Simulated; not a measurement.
# What a change does: geometry relaxation on Bi2B3

System: Bi2B3, charge −1, SMILES [Bi]1[B]2[B]3[Bi][B-]123.
Method of the first run: RKS r2SCAN-D4/def2-TZVPPD.

Text and figures count atoms from 1; the logs count them from 0 in places.

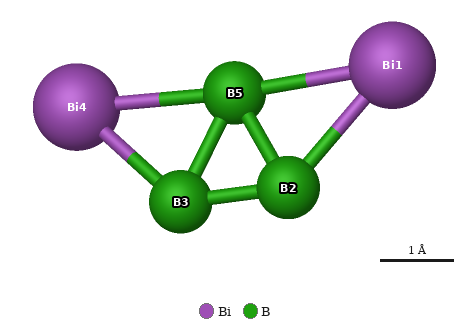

Figure 1. The structure as given in the input (ball-and-stick view, seen at a tilt; atoms are numbered from 1 in the order of the input). Sticks mark near contacts.

### Input file, the first run
```yaml
crystal:
  periodic: [false, false, false]
  atoms:
    - { symbol: Bi, position_ang: [2.30795818, -0.1460913, 0.20973648] }
    - { symbol: B, position_ang: [0.59367235, -1.55720482, 0.33901162] }
    - { symbol: B, position_ang: [-0.968643, -1.38568952, 0.18391296] }
    - { symbol: Bi, position_ang: [-2.28099093, 0.35737625, -0.24759882] }
    - { symbol: B, position_ang: [0.00100339, 0.00771939, -0.00150225] }
total_charge: -1
basis:
  gaussian: { orbitals: def2-TZVPPD.json }
hamiltonian:
  xc: r2scan
  dispersion: d4
relax:
  f_tol: 0.002
  max_steps: 150
```

Command:
```bash
dft run input.yaml --threads 4 --pin off --max-ram 10240MiB --backend cpu --events-out ev --progress --plain --runs-dir out
```

Hardware: 4 threads of Arm Neoverse N1, 98 GiB of memory available, shared host.

### Output, shortened to warnings, some set-up lines, iterations and results (the first run)
```
[...]
mean field evaluation 1: about -13702.7576 eV, gradient 6.3e1 eV
mean field evaluation 2: about -13524.3781 eV, gradient 2.1e2 eV
mean field evaluation 4: about -13713.9990 eV, gradient 1.7e1 eV
mean field evaluation 8: about -13714.8585 eV, gradient 1.9e-1 eV
mean field evaluation 16: about -13714.8498 eV, gradient 5.2e-3 eV
relax step   1: F+E_penalty+E_count = -13714.89919728 eV  Δ(F+E_penalty+E_count) = +0.000e0 eV  max|allowed force component| = 5.414e-1 eV/Å  Δτ_max = 0.0000 Å  (39 SCF …
relax step   2: F+E_penalty+E_count = -13714.91649270 eV  Δ(F+E_penalty+E_count) = -1.730e-2 eV  max|allowed force component| = 3.475e-1 eV/Å  Δτ_max = 0.0510 Å  (41 SCF …
mean field evaluation 32: about -13714.8830 eV, gradient 1.0e-2 eV
relax step   3: F+E_penalty+E_count = -13714.92395562 eV  Δ(F+E_penalty+E_count) = -7.463e-3 eV  max|allowed force component| = 1.057e-1 eV/Å  Δτ_max = 0.0187 Å  (41 SCF …
relax step   4: F+E_penalty+E_count = -13714.92429924 eV  Δ(F+E_penalty+E_count) = -3.436e-4 eV  max|allowed force component| = 1.150e-2 eV/Å  Δτ_max = 0.0031 Å  (43 SCF …
relax step   5: F+E_penalty+E_count = -13714.92430411 eV  Δ(F+E_penalty+E_count) = -4.870e-6 eV  max|allowed force component| = 9.349e-4 eV/Å  Δτ_max = 0.0005 Å  (43 SCF …
mean field evaluation 64: about -13714.8788 eV, gradient 1.3e0 eV
mean field -13714.87476185 eV, -504.0123512221 hartree, gradient 1.4e-5 eV, S^2 0.000000; 1 other end points of the search recorded, 0 dependent functions left out
the calculation of the forces begins
reference -13714.87477343 eV, -504.0123516477 hartree; 31, 31 occupied and 192, 192 virtual orbitals, 1241 factors
Total energy: -13714.92431569 eV, -504.0141722919 hartree
Atom 0 at     2.278292    -0.156924     0.209322 Å, force     0.000278    -0.000479     0.000184 eV/Å
Atom 1 at     0.584769    -1.545020     0.336345 Å, force     0.000935    -0.000028    -0.000131 eV/Å
Atom 2 at    -0.956940    -1.375880     0.182669 Å, force    -0.000905     0.000251     0.000092 eV/Å
Atom 3 at    -2.254860     0.340459    -0.242238 Å, force    -0.000394    -0.000431    -0.000021 eV/Å
Atom 4 at     0.001739     0.013476    -0.002538 Å, force     0.000086     0.000688    -0.000123 eV/Å
Dipole moment:     0.086003     0.674907    -0.119990 e Å
```

The input of the second run differs as follows (lines with − go, lines with + come):
```diff
-  xc: r2scan
+  xc: { name: B3LYP }
```

Predict how the results change.

The total energies belong to different methods, so their difference says nothing on which is more stable or more accurate. The functional changes from r2SCAN to B3LYP.

### Output, shortened to warnings, some set-up lines, iterations and results (the second run)
```
[...]
mean field evaluation 1: about -13704.1319 eV, gradient 5.8e1 eV
mean field evaluation 2: about -13569.4433 eV, gradient 1.9e2 eV
mean field evaluation 4: about -13714.0139 eV, gradient 1.1e1 eV
mean field evaluation 8: about -13714.3472 eV, gradient 2.2e-1 eV
mean field evaluation 16: about -13714.5089 eV, gradient 4.7e-3 eV
relax step   1: F+E_penalty+E_count = -13714.94151459 eV  Δ(F+E_penalty+E_count) = +0.000e0 eV  max|allowed force component| = 5.694e-1 eV/Å  Δτ_max = 0.0000 Å  (38 SCF …
relax step   2: F+E_penalty+E_count = -13714.95979605 eV  Δ(F+E_penalty+E_count) = -1.828e-2 eV  max|allowed force component| = 3.568e-1 eV/Å  Δτ_max = 0.0438 Å  (41 SCF …
mean field evaluation 32: about -13714.5299 eV, gradient 1.9e-4 eV
relax step   3: F+E_penalty+E_count = -13714.96638950 eV  Δ(F+E_penalty+E_count) = -6.593e-3 eV  max|allowed force component| = 1.085e-1 eV/Å  Δτ_max = 0.0162 Å  (41 SCF …
relax step   4: F+E_penalty+E_count = -13714.96678716 eV  Δ(F+E_penalty+E_count) = -3.977e-4 eV  max|allowed force component| = 1.403e-2 eV/Å  Δτ_max = 0.0046 Å  (42 SCF …
relax step   5: F+E_penalty+E_count = -13714.96679651 eV  Δ(F+E_penalty+E_count) = -9.356e-6 eV  max|allowed force component| = 7.548e-4 eV/Å  Δτ_max = 0.0005 Å  (44 SCF …
mean field evaluation 64: about -13714.3690 eV, gradient 2.1e-1 eV
mean field -13714.53059567 eV, -503.9997033483 hartree, gradient 2.2e-5 eV, S^2 0.000000; 1 other end points of the search recorded, 0 dependent functions left out
the calculation of the forces begins
reference -13714.53080487 eV, -503.9997110362 hartree; 31, 31 occupied and 192, 192 virtual orbitals, 1369 factors
Total energy: -13714.96700571 eV, -504.0157411213 hartree
Atom 0 at     2.283776    -0.160258     0.210378 Å, force     0.000595    -0.000076     0.000150 eV/Å
Atom 1 at     0.580234    -1.543187     0.335655 Å, force     0.000555    -0.000464    -0.000132 eV/Å
Atom 2 at    -0.952069    -1.375083     0.182892 Å, force    -0.000644    -0.000238     0.000257 eV/Å
Atom 3 at    -2.261031     0.338405    -0.242336 Å, force    -0.000601     0.000024    -0.000141 eV/Å
Atom 4 at     0.002090     0.016232    -0.003029 Å, force     0.000095     0.000754    -0.000134 eV/Å
Dipole moment:     0.083643     0.656382    -0.116697 e Å
```

### The two runs side by side

| quantity | the first run | the second run |
| --- | --- | --- |
| outcome | converged | converged |
| total energy (hartree) | −504.014172 | −504.015741 |
| largest force (eV/Å) | 0.001 | 0.001 |
| basis functions | 223 | 223 |
| wall time (shared host) | 70 s | 55 s |
